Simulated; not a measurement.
# B2WO5: from a guess to a relaxed structure, part 2 of 3

The task: take a trial cell of B2WO5 to zero force and stress.

DFT PBE, scalar-relativistic, plane waves, PAW. The steps go on from the part before.

## Step 3: A loose first relaxation

Input file input.yaml:

```yaml
crystal:
  lattice:
    - [0.0, 3.52093384, 3.52093384]
    - [3.52093384, 0.0, 3.52093384]
    - [3.52093384, 3.52093384, 0.0]
  atoms:
    - { symbol: B, position: [0.25, 0.25, 0.25] }
    - { symbol: B, position: [0.75, 0.75, 0.75] }
    - { symbol: W, position: [0.0, 0.0, 0.0] }
    - { symbol: O, position: [0.8535974, 0.8535974, 0.8535974] }
    - { symbol: O, position: [0.8535974, 0.8535974, 0.43920781] }
    - { symbol: O, position: [0.8535974, 0.43920781, 0.8535974] }
    - { symbol: O, position: [0.43920781, 0.8535974, 0.8535974] }
    - { symbol: O, position: [0.5, 0.5, 0.5] }
basis:
  ecutwfc: 420
kpoints:
  mp_grid: { grid: [4, 4, 4] }
hamiltonian:
  xc: pbe
scf:
  occupations: { method: gaussian, width: 0.1 }
  lower_state_search: "off"
output:
  forces: true
  stress: true
  eigenvalues: true
relax:
  adjacent_minimum: "off"
  f_tol: 0.04
  max_steps: 70
  cell: { stress_tol: 0.4 }
```

Launch:

```bash
$ dft run input.yaml --threads 1 --pin off --max-ram 2048MiB --backend cpu --events-out ev --progress --plain --runs-dir out
```

The program printed:

```text
Warning: RAYON_NUM_THREADS=1 ignored (pool sized by the plan → 1); use --threads N
Engine: dft, x86_64-unknown-linux-gnu
Pseudopotentials: kind: paw
Pseudopotential: B, paw, valence charge 3, recommended cutoff 420 eV (normal), B.paw
Pseudopotential: W, paw, valence charge 14, recommended cutoff 420 eV (normal), W.paw
Pseudopotential: O, paw, valence charge 6, recommended cutoff 420 eV (normal), O.paw
Functional definition: PBE
  parameter kappa = 0.804
  parameter beta = 0.06672455060314922
  exchange = pbe_x(kappa = kappa, mu = beta*pi^2/3)
  correlation = pbe_c(beta = beta)
Crystal: 8 atoms, lattice volume = 87.298 Å³
Basis set: ecut = 420 eV, 1687 PW (Γ), exchange–correlation on 72×72×72 points (8 copies of the dense FFT grid, shifted against one another)
Bands: 33, of which v1, the nominal top of the filled ones, is band 25 counted from 1 (24 counted from 0)
Symmetry: 24 space group operations
Space group: F-43m (ITA 216), of the structure as read, at distance tolerance 4.4e-5 Å
k-points: 8 of 64 (time reversal used)
Non-local potential: B, projectors of the file, l = 0: 2, l = 1: 2, l = 2: 1
Non-local potential: W, projectors of the file, l = 0: 3, l = 1: 2, l = 2: 2, l = 3: 1
Non-local potential: O, projectors of the file, l = 0: 2, l = 1: 2, l = 2: 1
PAW form: soft (Blöchl's): semilocal exchange-correlation on the pseudo side does not see the compensation charge
PAW one-centre angular grid: B, 110 points (default); XC on 64 Gauss nodes
PAW one-centre angular grid: W, 590 points (default); XC on 64 Gauss nodes
PAW one-centre angular grid: O, 110 points (default); XC on 64 Gauss nodes
Initial density: superposition of atomic densities (neutral atoms: chi_scale 0, normalization atom), corrected by the library's trained network
Initial wavefunctions: pseudopotential atomic-orbital guess
Functional: x = pbe(κ = 0.804, μ = 0.2195149727645171), c = pbe(β = 0.06672455060314922)
SCF iter   1: F=—  HF=-13522.342934 eV  |F-HF|=—  |Δ(HF+E_count)|=         —  Δρ=3.52e-2  dr2=1.82e0  ethr=1.77e-3  ⟨swp⟩=6.8  Hψ=1300  notcnv=0
preconditioner: auto → none  [insulator: Δε(μ)=0.779 eV  Ē_g=11.304 eV  σ=0.100 eV  W_gap=1.00  n_scr=14 (ndim 8)  ℏωp=25.8 eV  f_vac=0.000  D(μ)=0.00/eV (n_scr^D=0)  ε∞_Penn≈6.2]
SCF iter   2: F=—  HF=-13522.156107 eV  |F-HF|=—  |Δ(HF+E_count)|=   1.87e-1  Δρ=8.09e-3  dr2=1.14e-1  ethr=1.77e-3  ⟨swp⟩=2.0  Hψ=364  notcnv=0  defer=24
SCF iter   3: F=—  HF=-13522.147604 eV  |F-HF|=—  |Δ(HF+E_count)|=   8.50e-3  Δρ=4.16e-3  dr2=2.38e-2  ethr=2.27e-4  ⟨swp⟩=2.1  Hψ=278  notcnv=0  defer=25
SCF iter   4: F=—  HF=-13522.147966 eV  |F-HF|=—  |Δ(HF+E_count)|=   3.62e-4  Δρ=1.88e-3  dr2=6.21e-3  ethr=4.76e-5  ⟨swp⟩=1.6  Hψ=341  notcnv=0  defer=23
SCF iter   5: F=—  HF=-13522.147707 eV  |F-HF|=—  |Δ(HF+E_count)|=   2.59e-4  Δρ=1.27e-3  dr2=3.07e-3  ethr=1.24e-5  ⟨swp⟩=2.0  Hψ=278  notcnv=0  defer=23
SCF iter   6: F=—  HF=-13522.147535 eV  |F-HF|=—  |Δ(HF+E_count)|=   1.72e-4  Δρ=6.05e-4  dr2=6.21e-4  ethr=6.14e-6  ⟨swp⟩=1.6  Hψ=259  notcnv=0  defer=23
SCF iter   7: F=—  HF=-13522.147494 eV  |F-HF|=—  |Δ(HF+E_count)|=   4.11e-5  Δρ=5.49e-5  dr2=3.29e-6  ethr=1.24e-6  ⟨swp⟩=1.9  Hψ=271  notcnv=0  defer=23
SCF iter   8: F=—  HF=-13522.147453 eV  |F-HF|=—  |Δ(HF+E_count)|=   4.14e-5  Δρ=2.79e-5  dr2=3.70e-7  ethr=6.58e-9  ⟨swp⟩=2.4  Hψ=380  notcnv=0  defer=23
SCF iter   9: F=—  HF=-13522.147453 eV  |F-HF|=—  |Δ(HF+E_count)|=   1.22e-9  Δρ=2.60e-5  dr2=1.01e-6  ethr=2.00e-10  ⟨swp⟩=12.0  Hψ=1331  notcnv=0  recentre
SCF iter  10: F=-13522.147453 eV  HF=-13522.147453 eV  |F-HF|=2.33e-9  |Δ(HF+E_count)|=   6.83e-8  Δρ=2.56e-6  dr2=2.93e-9  ethr=2.00e-10  ⟨swp⟩=3.8  Hψ=941  notcnv=0
SCF 1 converged in 10 iterations: F = -13522.147453 eV  dr2 = 2.93e-9
relax step   1: F+E_penalty+E_count = -13522.14745265 eV  Δ(F+E_penalty+E_count) = +0.000e0 eV  max|allowed force component| = 6.649e0 eV/Å  Δτ_max = 0.0000 Å  P = +37.009 GPa  Ω = 87.298 Å³  (10 SCF iters, dr2 threshold 1.00e-7 eV, accepted)
Crystal: 8 atoms, lattice volume = 96.046 Å³
Basis set: ecut = 420 eV, 1893 PW (Γ), exchange–correlation on 72×72×72 points (8 copies of the dense FFT grid, shifted against one another)
Initial density: handed on by an earlier stage of this run
Initial wavefunctions: those handed on with the density
SCF iter   1: F=—  HF=-13525.532576 eV  |F-HF|=—  |Δ(HF+E_count)|=         —  Δρ=3.68e-2  dr2=1.77e0  ethr=3.10e-3  ⟨swp⟩=5.2  Hψ=955  notcnv=0
preconditioner: auto → Resta (q_TF=auto, 2.447 Å⁻¹)  ε∞=6.2  [insulator: Δε(μ)=0.413 eV  Ē_g=10.723 eV  σ=0.100 eV  W_gap=1.00  n_scr=26 (ndim 8)  ℏωp=24.6 eV  f_vac=0.000  D(μ)=0.02/eV (n_scr^D=0)  ε∞_Penn≈6.2]
SCF iter   2: F=—  HF=-13525.253621 eV  |F-HF|=—  |Δ(HF+E_count)|=   2.79e-1  Δρ=1.80e-2  dr2=5.05e-1  ethr=3.10e-3  ⟨swp⟩=1.9  Hψ=347  notcnv=0  defer=1
SCF iter   3: F=—  HF=-13525.143945 eV  |F-HF|=—  |Δ(HF+E_count)|=   1.10e-1  Δρ=3.05e-3  dr2=1.06e-2  ethr=1.01e-3  ⟨swp⟩=2.4  Hψ=415  notcnv=0  defer=22
SCF iter   4: F=—  HF=-13525.143576 eV  |F-HF|=—  |Δ(HF+E_count)|=   3.69e-4  Δρ=1.04e-3  dr2=1.16e-3  ethr=2.12e-5  ⟨swp⟩=1.0  Hψ=328  notcnv=0  defer=22
SCF iter   5: F=—  HF=-13525.143668 eV  |F-HF|=—  |Δ(HF+E_count)|=   9.28e-5  Δρ=1.49e-4  dr2=3.80e-5  ethr=2.32e-6  ⟨swp⟩=2.6  Hψ=354  notcnv=0  defer=22
SCF iter   6: F=—  HF=-13525.143543 eV  |F-HF|=—  |Δ(HF+E_count)|=   1.25e-4  Δρ=8.20e-5  dr2=8.71e-6  ethr=7.61e-8  ⟨swp⟩=2.1  Hψ=326  notcnv=0  defer=22
SCF iter   7: F=-13525.143543 eV  HF=-13525.143544 eV  |F-HF|=5.44e-7  |Δ(HF+E_count)|=   6.09e-7  Δρ=2.13e-5  dr2=6.56e-7  ethr=1.60e-9  ⟨swp⟩=9.8  Hψ=1255  notcnv=0
SCF 2 converged in 7 iterations: F = -13525.143543 eV  dr2 = 6.56e-7
relax step   2: F+E_penalty+E_count = -13525.14354319 eV  Δ(F+E_penalty+E_count) = -2.996e0 eV  max|allowed force component| = 2.267e0 eV/Å  Δτ_max = 0.0596 Å  P = +10.874 GPa  Ω = 96.046 Å³  energy of the carried Pulay correction = -3.688e-2 eV  (7 SCF iters, dr2 threshold 8.00e-7 eV, accepted)
Crystal: 8 atoms, lattice volume = 100.136 Å³
Basis set: ecut = 420 eV, 1917 PW (Γ), exchange–correlation on 72×72×72 points (8 copies of the dense FFT grid, shifted against one another)
iter 1 solved again at ethr=6.95e-4 eV; its pass at ethr=3.10e-3 eV (dr2=3.48e-1 eV) is discarded
SCF iter   1: F=—  HF=-13525.702796 eV  |F-HF|=—  |Δ(HF+E_count)|=         —  Δρ=1.56e-2  dr2=3.49e-1  ethr=6.95e-4  ⟨swp⟩=1.1  Hψ=1394  notcnv=0
preconditioner: auto → Resta (q_TF=auto, 2.430 Å⁻¹)  ε∞=5.9  [insulator: Δε(μ)=0.281 eV  Ē_g=10.824 eV  σ=0.100 eV  W_gap=0.95  n_scr=26 (ndim 8)  ℏωp=24.0 eV  f_vac=0.000  D(μ)=0.24/eV (n_scr^D=0)  ε∞_Penn≈5.9]
SCF iter   2: F=—  HF=-13525.648063 eV  |F-HF|=—  |Δ(HF+E_count)|=   5.47e-2  Δρ=7.68e-3  dr2=9.75e-2  ethr=6.95e-4  ⟨swp⟩=1.6  Hψ=273  notcnv=0
SCF iter   3: F=—  HF=-13525.627475 eV  |F-HF|=—  |Δ(HF+E_count)|=   2.06e-2  Δρ=9.35e-4  dr2=7.93e-4  ethr=1.95e-4  ⟨swp⟩=2.0  Hψ=439  notcnv=0
SCF iter   4: F=—  HF=-13525.627501 eV  |F-HF|=—  |Δ(HF+E_count)|=   2.60e-5  Δρ=1.86e-4  dr2=4.77e-5  ethr=1.59e-6  ⟨swp⟩=2.8  Hψ=486  notcnv=0
SCF iter   5: F=—  HF=-13525.627512 eV  |F-HF|=—  |Δ(HF+E_count)|=   1.07e-5  Δρ=6.06e-5  dr2=3.81e-6  ethr=9.55e-8  ⟨swp⟩=2.2  Hψ=363  notcnv=0
SCF iter   6: F=-13525.627513 eV  HF=-13525.627513 eV  |F-HF|=1.15e-8  |Δ(HF+E_count)|=   1.36e-6  Δρ=1.14e-5  dr2=1.29e-7  ethr=1.60e-9  ⟨swp⟩=9.1  Hψ=1245  notcnv=0
SCF 3 converged in 6 iterations: F = -13525.627513 eV  dr2 = 1.29e-7
relax step   3: F+E_penalty+E_count = -13525.62751301 eV  Δ(F+E_penalty+E_count) = -4.840e-1 eV  max|allowed force component| = 5.442e-1 eV/Å  Δτ_max = 0.0328 Å  P = +3.304 GPa  Ω = 100.136 Å³  energy of the carried Pulay correction = -5.295e-2 eV  (6 SCF iters, dr2 threshold 8.00e-7 eV, accepted)
[... 12 lines left out ...]
relax step   4: F+E_penalty+E_count = -13525.66535834 eV  Δ(F+E_penalty+E_count) = -3.785e-2 eV  max|allowed force component| = 8.454e-2 eV/Å  Δτ_max = 0.0106 Å  P = +0.336 GPa  Ω = 102.002 Å³  energy of the carried Pulay correction = -6.005e-2 eV  (6 SCF iters, dr2 threshold 8.00e-7 eV, accepted)
[... 12 lines left out ...]
relax step   5: F+E_penalty+E_count = -13525.66535668 eV  Δ(F+E_penalty+E_count) = +1.664e-6 eV  max|allowed force component| = 3.149e-5 eV/Å  Δτ_max = 0.0019 Å  P = +0.039 GPa  Ω = 102.230 Å³  energy of the carried Pulay correction = -6.091e-2 eV  (6 SCF iters, dr2 threshold 4.47e-7 eV, accepted)
[... 10 lines left out ...]
relax step   6: F+E_penalty+E_count = -13525.80829031 eV  Δ(F+E_penalty+E_count) = -1.429e-1 eV  max|allowed force component| = 3.763e-3 eV/Å  Δτ_max = 0.0000 Å  P = +2.022 GPa  Ω = 102.230 Å³  stress off target by 2.02e0 GPa  SCF on the basis re-selected at this cell (its energy is not comparable with the rows above)  (6 SCF iters)
[... 13 lines left out ...]
relax step   7: F+E_penalty+E_count = -13525.81141371 eV  Δ(F+E_penalty+E_count) = -3.123e-3 eV  max|allowed force component| = 3.287e-2 eV/Å  Δτ_max = 0.0009 Å  P = -0.035 GPa  Ω = 103.517 Å³  energy of the carried Pulay correction = -4.884e-3 eV  (6 SCF iters, dr2 threshold 8.00e-7 eV, accepted)
iter 1 solved again at ethr=5.32e-7 eV; its pass at ethr=3.10e-3 eV (dr2=2.66e-4 eV) is discarded
SCF iter   1: F=—  HF=-13525.814490 eV  |F-HF|=—  |Δ(HF+E_count)|=         —  Δρ=1.63e-4  dr2=1.43e-6  ethr=5.32e-7  ⟨swp⟩=3.5  Hψ=1896  notcnv=0
preconditioner: auto → Resta (q_TF=auto, 2.417 Å⁻¹)  ε∞=5.8  [insulator: Δε(μ)=0.176 eV  Ē_g=10.817 eV  σ=0.100 eV  W_gap=0.78  n_scr=26 (ndim 8)  ℏωp=23.7 eV  f_vac=0.000  D(μ)=1.08/eV (n_scr^D=0)  ε∞_Penn≈5.8]
SCF iter   2: F=—  HF=-13525.814813 eV  |F-HF|=—  |Δ(HF+E_count)|=   3.23e-4  Δρ=8.14e-5  dr2=2.96e-7  ethr=2.87e-9  ⟨swp⟩=2.2  Hψ=461  notcnv=0
SCF iter   3: F=—  HF=-13525.814900 eV  |F-HF|=—  |Δ(HF+E_count)|=   8.77e-5  Δρ=9.84e-6  dr2=1.53e-8  ethr=5.93e-10  ⟨swp⟩=2.0  Hψ=400  notcnv=0
iter 4 did not close the SCF: its close was put off for the readings that it lacked (scf_convergence_deferred on its scf_iter line)
SCF iter   4: F=-13525.814901 eV  HF=-13525.814901 eV  |F-HF|=3.02e-9  |Δ(HF+E_count)|=   1.10e-6  Δρ=7.77e-7  dr2=4.25e-10  ethr=3.06e-11  ⟨swp⟩=2.0  Hψ=346  notcnv=0
iter 5 did not close the SCF: its close was put off for the readings that it lacked (scf_convergence_deferred on its scf_iter line)
SCF iter   5: F=-13525.814901 eV  HF=-13525.814901 eV  |F-HF|=4.73e-11  |Δ(HF+E_count)|=   3.20e-9  Δρ=1.42e-7  dr2=2.12e-11  ethr=1.00e-12  ⟨swp⟩=2.5  Hψ=417  notcnv=0
SCF iter   6: F=-13525.814901 eV  HF=-13525.814901 eV  |F-HF|=3.64e-12  |Δ(HF+E_count)|=  5.09e-11  Δρ=4.52e-8  dr2=1.91e-12  ethr=1.00e-12  ⟨swp⟩=2.5  Hψ=724  notcnv=0
SCF 8 converged in 6 iterations: F = -13525.814901 eV  dr2 = 1.91e-12
relax step   8: F+E_penalty+E_count = -13525.81490148 eV  Δ(F+E_penalty+E_count) = -3.488e-3 eV  max|allowed force component| = 3.309e-2 eV/Å  Δτ_max = 0.0000 Å  P = -0.021 GPa  Ω = 103.517 Å³  stress off target by 2.06e-2 GPa  SCF on the basis re-selected at this cell (its energy is not comparable with the rows above)  (6 SCF iters)
basis re-selected at this cell: Δ(F+E_penalty+E_count) = -3.488e-3 eV, ΔP = +0.014 GPa vs the last step (what re-selecting the basis moved, of the pressure what is left beyond the Pulay correction that the steps carried, after the strain that the cell walked since its last selection, with what the two solves' SCF thresholds leave and, on support functions, any second-order correction that the steps lacked; it is no measure of the basis error at this ecutwfc). This SCF's stress stands 2.06e-2 GPa from its target on what of the cell is left free (relax.cell.stress_tol is 4.00e-1 GPa) and its largest allowed force component is 3.31e-2 eV/Å (relax.f_tol is 4.00e-2 eV/Å): within both
SCF converged after 6 iterations
Free energy (F): -13525.814901 eV
Harris-Foulkes:  -13525.814901 eV  (|F-HF|=3.64e-12)
Internal energy: -13525.809494 eV  (E = F + TS)
E sigma→0 (E₀):  -13525.812198 eV
Entropy (-TS):   -0.005407 eV (-0.676 meV/atom)
Fermi energy:    6.308643 eV
--- Per-component energies (eV) ---
  E_band       = -480.470277
  E_kinetic    = 1393.562373
  E_local      = -3901.291286  (includes V_loc(G=0)·N_el)
  E_nonlocal   = 268.439002
  E_hartree    = 1416.438822
  E_xc         = -685.617479
  E_vxc        = -766.212908  (∫ρ·V_xc dr)
  E_paw        = -9509.382995  (= ΣΔE_a)
  E_vpaw       = -307.857374  (= ΣTr[D̂ρ^β])
  E_aug_tail   = 0.012238  (compensation charges beyond the density's cutoff)
  E_ewald      = -2507.970170
  E_smearing   = -0.005407  (= −TS)
  E_closure    = 0.000000  (closes the sum)
  Σ components = -13525.814901   (vs F -13525.814901, Δ=0.00e0)
--- Forces (eV/Å), atoms counted from 1 ---
  atom   1  B     -0.00000000     0.00000000     0.00000000
  atom   2  B     -0.00000000     0.00000000     0.00000000
  atom   3  W     -0.00000000     0.00000000     0.00000000
  atom   4  O      0.03308812     0.03308812     0.03308812
  atom   5  O     -0.03308812    -0.03308812     0.03308812
  atom   6  O     -0.03308812     0.03308812    -0.03308812
  atom   7  O      0.03308812    -0.03308812    -0.03308812
  atom   8  O      0.00000000    -0.00000000    -0.00000000
  max |Σ_I F_I| component: 5.60e-16 eV/Å
--- Stress (GPa, compression-positive) ---
       -0.020578      -0.000000      -0.000000
       -0.000000      -0.020578       0.000000
       -0.000000      -0.000000      -0.020578
  P = ⅓ Tr σ = -0.0206 GPa (-0.206 kbar)
--- Band table (eV; the first three rows and the last of 8) ---
  k-point 0: bands = ["-71.4510", "-35.8512", "-35.8512", "-35.8512", "-16.5599", "-14.5368", "-14.5368", "-14.5368", "-8.5620", "-5.4746", "-3.0576", "-3.0576", "-3.0576", "-1.1999", "-1.1999", "-0.4433", "-0.4433", "-0.4433", "0.9879", "2.3916", "2.3916", "2.3916", "5.7000", "5.7000", "5.7000", "6.9105", "6.9105", "7.2856", "7.2856", "7.2856", "9.7151", "9.7151", "9.7151"]
  k-point 1: bands = ["-71.4509", "-35.8517", "-35.8513", "-35.8513", "-16.4505", "-14.6778", "-14.5310", "-14.5310", "-8.5717", "-5.3871", "-3.3491", "-3.2256", "-3.2256", "-1.1087", "-1.1087", "-0.3649", "-0.0859", "-0.0859", "1.5337", "1.9438", "1.9438", "2.3952", "5.7924", "5.7924", "5.8982", "6.7280", "7.0750", "7.0750", "7.2413", "7.2413", "9.0493", "9.6900", "9.6900"]
  k-point 2: bands = ["-71.4509", "-35.8523", "-35.8514", "-35.8514", "-16.3218", "-14.8373", "-14.5253", "-14.5253", "-8.5828", "-5.3093", "-3.5749", "-3.3631", "-3.3631", "-1.0983", "-1.0983", "-0.2760", "0.7705", "0.7705", "1.0528", "1.0528", "2.0622", "2.3978", "5.5395", "5.8815", "5.8815", "7.0010", "7.1766", "7.1766", "7.2628", "7.2628", "8.2788", "9.6705", "9.6705"]
  k-point 7: bands = ["-71.4509", "-35.8522", "-35.8516", "-35.8515", "-16.2178", "-14.9719", "-14.5166", "-14.5149", "-8.5894", "-5.2488", "-3.6660", "-3.6652", "-3.3590", "-0.7623", "-0.6006", "-0.5418", "0.3185", "1.0295", "1.3393", "1.3874", "1.6739", "2.1830", "5.6998", "5.7045", "6.2155", "6.4274", "7.1044", "7.1752", "7.2959", "7.6120", "8.5355", "9.1880", "9.4923"]
--- Relaxed structure (6 steps of the walk, 6 accepted, 2 SCFs on fresh bases) ---
  F+E_penalty+E_count = -13525.81490148 eV   max|allowed force component| = 3.309e-2 eV/Å   (the final SCF, on the basis selected at the relaxed cell)
  cell:  # Å, volume = 103.5166 Å³
    - [1.4814794185643924e-32, 3.726719653734207, 3.726719653734207]
    - [3.726719653734207, -2.648319614097482e-32, 3.726719653734207]
    - [3.726719653734207, 3.726719653734207, -6.71952186838106e-33]
  atoms:
    - { symbol: B, position: [0.24999999999999997, 0.24999999999999997, 0.24999999999999997] }
    - { symbol: B, position: [0.75, 0.75, 0.75] }
    - { symbol: W, position: [-5.966149336082334e-20, 4.792165111885622e-19, -1.2509667962754345e-19] }
    - { symbol: O, position: [0.8622714593231298, 0.8622714593231298, 0.8622714593231298] }
    - { symbol: O, position: [0.8622714593231298, 0.8622714593231298, 0.4131856220306105] }
    - { symbol: O, position: [0.8622714593231298, 0.4131856220306105, 0.8622714593231299] }
    - { symbol: O, position: [0.4131856220306105, 0.8622714593231298, 0.8622714593231299] }
    - { symbol: O, position: [0.49999999999999994, 0.49999999999999994, 0.49999999999999994] }
```

Run time: 11 s. Hardware: 1 thread of Intel Xeon 6975P-C (Granite Rapids), shared host; peak memory 0.45 GiB.

Step by step:

```csv
step,E - E(step 1) (eV/cell),largest force component (eV/Å),pressure (GPa),volume (Å³)
1,0.0000,6.6491,37.01,87.30
2,-2.9961,2.2673,10.87,96.05
3,-3.4801,0.5442,3.30,100.14
4,-3.5179,0.0845,0.34,102.00
5,-3.5179,0.0000,0.04,102.23
6,-3.6608,0.0038,2.02,102.23
7,-3.6640,0.0329,-0.03,103.52
8,-3.6674,0.0331,-0.02,103.52
```

Step 1 is the start. Steps 6, 8 each repeat the geometry before them on a plane-wave basis chosen anew, so the energy can jump there without any move.

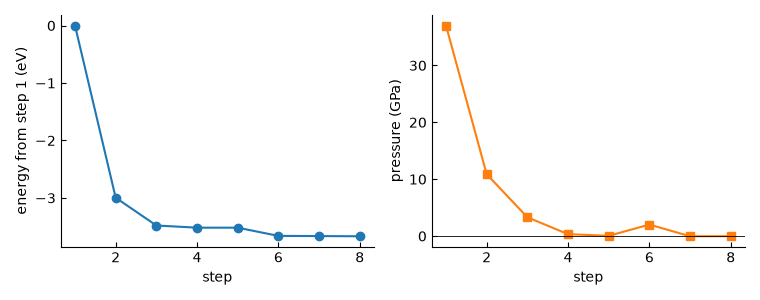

Energy and pressure along the relaxation.

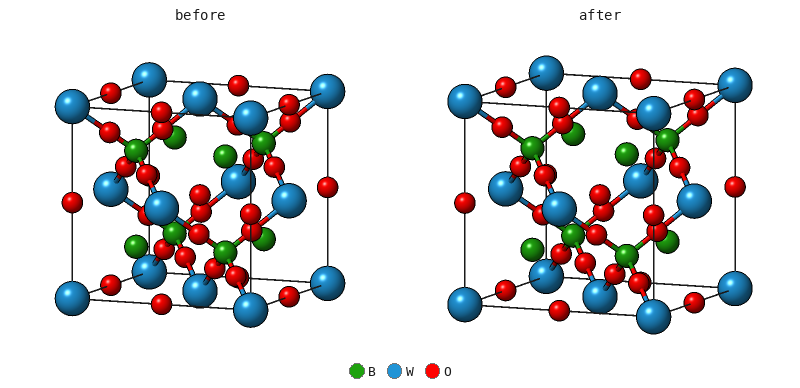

Before and after, at one scale.

Lengths and angles in the start's conventional setting:

|  | before | after | change |
| --- | --- | --- | --- |
| a (Å) | 7.042 | 7.453 | +5.8 % |
| b (Å) | 7.042 | 7.453 | +5.8 % |
| c (Å) | 7.042 | 7.453 | +5.8 % |
| volume (Å³/atom) | 10.91 | 12.94 | +18.6 % |
| shortest distance (Å) | 1.264 | 1.449 | +14.7 % |
| space group (0.01 Å) | F-43m | F-43m | same |

Forces and stress were held to the start's 24 operations: a distortion of lower symmetry was not tested.

(Continued in part 3 of 3.)
